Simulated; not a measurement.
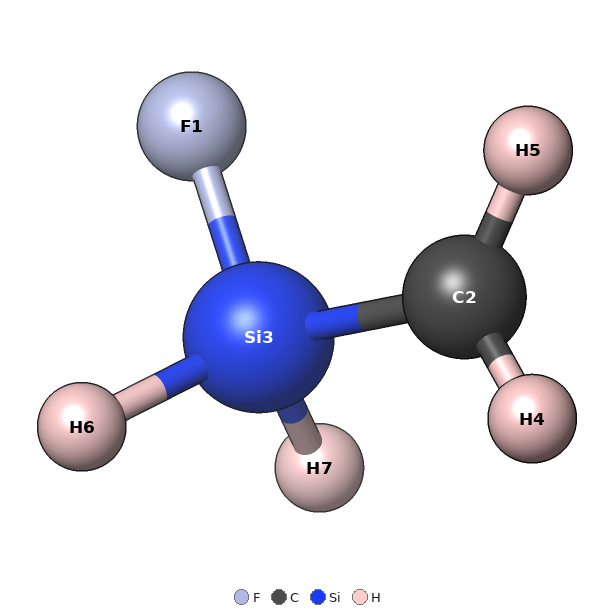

Atoms carry their numbers in the input. The species is neutral and a spin doublet. Computed geometry: PBE0-D4/def2-TZVP optimisation. No frequency run is at hand to confirm it as a minimum.

Which atoms are bonded, and how long are the bonds?

| bond | length (Å) |
| --- | --- |
| F1–Si3 | 1.601 |
| C2–Si3 | 1.828 |
| C2–H4 | 1.086 |
| C2–H5 | 1.085 |
| Si3–H6 | 1.486 |
| Si3–H7 | 1.486 |

Timing: the PBE0-D4/def2-TZVP run behind this (7 atoms in its input) took 17 s (wall time) on 2 threads of Arm Neoverse V1. The host was shared with other jobs. The program was a development build.
